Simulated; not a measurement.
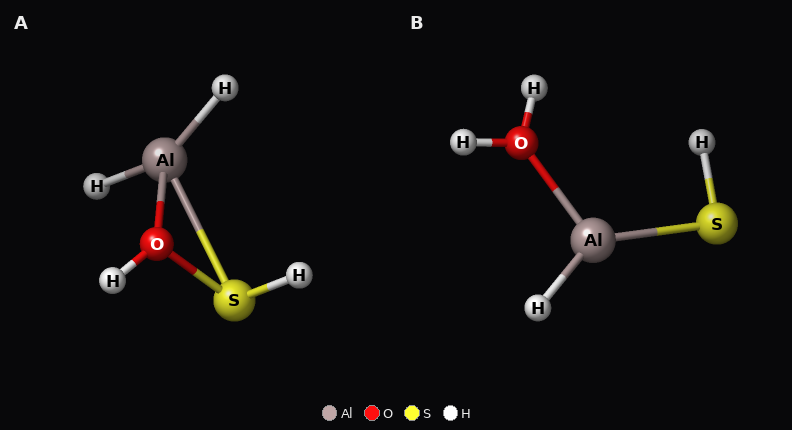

2 stationary structures of one formula. Charge +1, singlet. Geometries: PBE0-D4/def2-TZVP. Electronic energies: PBE0-D4/def2-TZVP, without zero-point energy. No frequency run is at hand to confirm each as a minimum. Each is one conformer, not always the lowest.

### Rank them by energy, lowest first.

B is lowest (Cs); A lies 60.8 kcal/mol above it (C1).

Give E(B) − E(A) in kcal/mol at these levels too: PBE0-D4/def2-TZVP; PBE-D4/def2-TZVPP; r2SCAN-D4/def2-TZVPP; RHF-CCSD(T) (frozen core)/def2-TZVPP; ωB97M-V/def2-TZVPP; B3LYP-D4/def2-TZVPP; PBE0-D4/def2-TZVPP.

| level | E(B) − E(A) (kcal/mol) |
| --- | --- |
| PBE0-D4/def2-TZVP | −60.8 |
| PBE-D4/def2-TZVPP | −58.8 |
| r2SCAN-D4/def2-TZVPP | −62.2 |
| RHF-CCSD(T) (frozen core)/def2-TZVPP | −62.4 |
| ωB97M-V/def2-TZVPP | −60.3 |
| B3LYP-D4/def2-TZVPP | −60.1 |
| PBE0-D4/def2-TZVPP | −61.6 |

Cost: 14 timed runs behind this (inputs of 7 atoms) took 1.1 to 20 s of wall time each (median 2 s), on 2 threads of Intel Xeon Platinum 8488C. The hosts were shared with other jobs. The program was a development build.
